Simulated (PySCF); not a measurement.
# NMR shielding calculation, with input and output: C5H4F3NS

System: C5H4F3NS.
Method: GIAO X3LYP/pcseg-1 NMR shielding, non-relativistic, gas phase (PySCF 2.14.0).

The geometry comes from this level: GFN2-xTB. It belongs to a series of runs on one base structure; here: X3LYP/pcseg-1; conv 1e-07; level_shift 0.1. Figures and captions count atoms from 1; the log counts them from 0 in places.

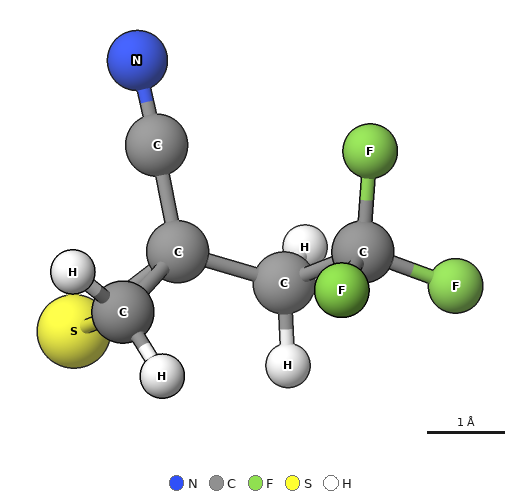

The structure (ball-and-stick view, seen at a tilt). Bond lengths as drawn: C–C 1.43 to 1.52 Å, C–F 1.34 Å, C–H 1.08 to 1.09 Å, C–N 1.14 Å and C–S 1.80 to 1.83 Å.

## The input
```
{"job": {"kind": "nmr", "xc": "X3LYP", "basis": "pcseg-1", "pop": false, "scf": {"conv": 1e-07, "level_shift": 0.1}}, "charge": 0, "multiplicity": 1}
N     -1.717991     2.379165     0.300921
C     -1.301669     1.338037     0.079038
C     -0.820159     0.024021    -0.209217
C      0.544320    -0.040466    -0.870480
C      1.654775     0.315025     0.109037
F      1.580360     1.576144     0.543340
F      2.860995     0.165434    -0.453222
F      1.639379    -0.470023     1.197795
C     -1.252949    -1.081385     0.697349
S     -2.096165    -1.091211    -0.891655
H      0.603186     0.658486    -1.708592
H      0.733378    -1.051790    -1.238203
H     -0.558858    -1.893318     0.871009
H     -1.869280    -0.828592     1.550714
```

The first line tells a small driver script what to run in PySCF; the rest is the geometry in Å.

Command:
```bash
OMP_NUM_THREADS=1 python <driver script> task.json out
```

## Output
```
final grid: 135080 points
cycle   1  E = -944.8126857545  dE =  1.793e+00  |g| = 1.029e+00  |ddm| = 4.094e+00
cycle   2  E = -944.5346698151  dE =  2.780e-01  |g| = 1.631e+00  |ddm| = 2.182e+00
cycle   3  E = -945.0233294883  dE = -4.887e-01  |g| = 2.158e-01  |ddm| = 1.215e+00
cycle   4  E = -945.0315203270  dE = -8.191e-03  |g| = 6.858e-02  |ddm| = 1.980e-01
cycle   5  E = -945.0324918638  dE = -9.715e-04  |g| = 1.365e-02  |ddm| = 6.880e-02
cycle   6  E = -945.0325267525  dE = -3.489e-05  |g| = 4.172e-03  |ddm| = 1.547e-02
cycle   7  E = -945.0325301977  dE = -3.445e-06  |g| = 1.385e-03  |ddm| = 4.561e-03
cycle   8  E = -945.0325306001  dE = -4.024e-07  |g| = 3.123e-04  |ddm| = 1.312e-03
cycle   9  E = -945.0325306211  dE = -2.096e-08  |g| = 8.383e-05  |ddm| = 3.361e-04
level shift removed, Fock matrix diagonalised once more
converged SCF energy = -945.0325306211

GIAO shielding tensors (ppm)
atom      isotropic    diamagn.    paramagn.     s11        s22        s33       span
  0 N      -12.835     338.607    -351.442   -166.142   -158.627    286.265    452.408
  1 C       76.407     261.857    -185.450    -37.066    -29.641    295.927    332.993
  2 C      163.443     252.503     -89.060    132.598    160.632    197.100     64.502
  3 C      142.369     247.667    -105.298    117.629    141.356    168.122     50.493
  4 C       56.201     241.099    -184.898     53.547     56.103     58.953      5.405
  5 F      262.786     475.415    -212.629    180.898    268.428    339.031    158.133
  6 F      257.056     471.058    -214.003    172.992    250.920    347.255    174.263
  7 F      264.458     477.041    -212.583    182.009    269.803    341.563    159.554
  8 C      155.106     247.590     -92.484    121.562    170.454    173.303     51.742
  9 S      553.140    1054.774    -501.634    -74.114    702.667   1030.867   1104.981
 10 H       28.744      28.749      -0.005     24.777     28.575     32.881      8.104
 11 H       30.019      29.705       0.314     24.499     30.685     34.873     10.374
 12 H       28.971      29.618      -0.647     24.043     26.376     36.496     12.453
 13 H       28.843      28.438       0.405     24.069     25.263     37.198     13.129
```

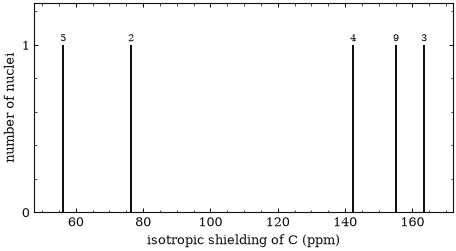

Isotropic shieldings of the carbon nuclei in this fixed geometry, labelled by atom number; shielding grows to the right, so chemical shift grows to the left. The least shielded is C5 (56.2 ppm), the most shielded C3 (163.4 ppm).

## Key numbers

- outcome: converged
- total energy: −945.032531 hartree
- HOMO: −7.45 eV
- LUMO: −1.53 eV
- dipole moment: 3.67 D
- isotropic shielding, N: −12.8 ppm
- isotropic shielding, C: 56.2 to 163.4 ppm
- isotropic shielding, F: 257.1 to 264.5 ppm
- isotropic shielding, S: 553.1 ppm
- isotropic shielding, H: 28.7 to 30.0 ppm
- hardware: 1 CPU thread, shared host
- wall time: 25 s
- peak memory: 0.82 GiB

## Notes

Settings chosen away from the usual ones: X3LYP/pcseg-1; conv 1e-07; level_shift 0.1.

Hardware used: one thread of Intel Xeon at 2.6 GHz. The machine was shared with other jobs.
